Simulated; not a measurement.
**Single-point calculation, with input and output: CH4Si**

The run: single-point calculation of CH4Si. Method and program: r2SCAN/def2-TZVPP, RKS.

The geometry was optimised with wB97X-V/def2-SVP.

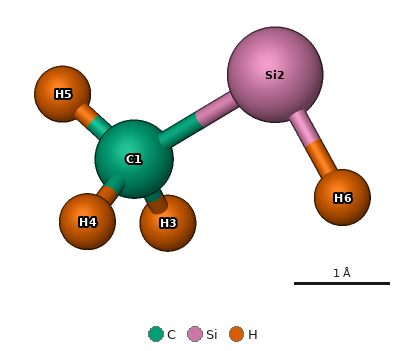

The structure (ball-and-stick view, seen at a tilt; atoms are numbered from 1 in the order of the input).

Input:
```yaml
crystal:
  periodic: [false, false, false]
  atoms:
    - {symbol: C, position_ang: [-0.125589, -0.749159, 0.110967]}
    - {symbol: Si, position_ang: [0.090896, 1.121488, 0.388941]}
    - {symbol: H, position_ang: [-0.142991, -0.965076, -0.974905]}
    - {symbol: H, position_ang: [0.750556, -1.297590, 0.507041]}
    - {symbol: H, position_ang: [-1.038578, -1.162309, 0.567405]}
    - {symbol: H, position_ang: [1.417205, 1.206348, -0.373848]}
basis:
  gaussian: {orbitals: def2-TZVPP}
hamiltonian: {xc: {name: r2SCAN}}
```

Hardware: 1 thread of Intel Xeon (Granite Rapids), 32 GiB of memory available, shared host.

Run as:
```bash
dft run job.yaml --threads 1 --pin off --max-ram 3480MiB --events-out events.jsonl --progress --plain --runs-dir runs
```

The program's output:
```
Functional definition: r2SCAN
  name "r2SCAN"
  parameter k0 = 0.174
  parameter k1 = 0.065
  parameter a1 = 4.9479
  exchange = r2scan_x(k0 = k0, k1 = k1, a1 = a1)
  correlation = r2scan_c
704 factors; their error is unknown
mean field evaluation 1: about -8969.7038 eV, gradient 5.6e1 eV
mean field evaluation 2: about -8958.0061 eV, gradient 7.8e1 eV
mean field evaluation 4: about -8977.0259 eV, gradient 2.7e0 eV
mean field evaluation 8: about -8977.0503 eV, gradient 3.7e-2 eV
mean field evaluation 16: about -8977.0256 eV, gradient 3.5e-5 eV
mean field -8977.02557272 eV, -329.8996049510 hartree, gradient 3.5e-5 eV, S^2 0.000000; 0 other end points of the search recorded, 0 dependent functions left out
reference -8977.02558265 eV, -329.8996053158 hartree; 12, 12 occupied and 117, 117 virtual orbitals, 704 factors
Total energy: -8977.02558265 eV, -329.8996053158 hartree
```

Summary:

- outcome: converged
- total energy: −329.899605 hartree
- basis functions: 129
- SCF solution under orbital rotations: stable
- wall time: 1.6 s
- peak memory: 0.14 GiB
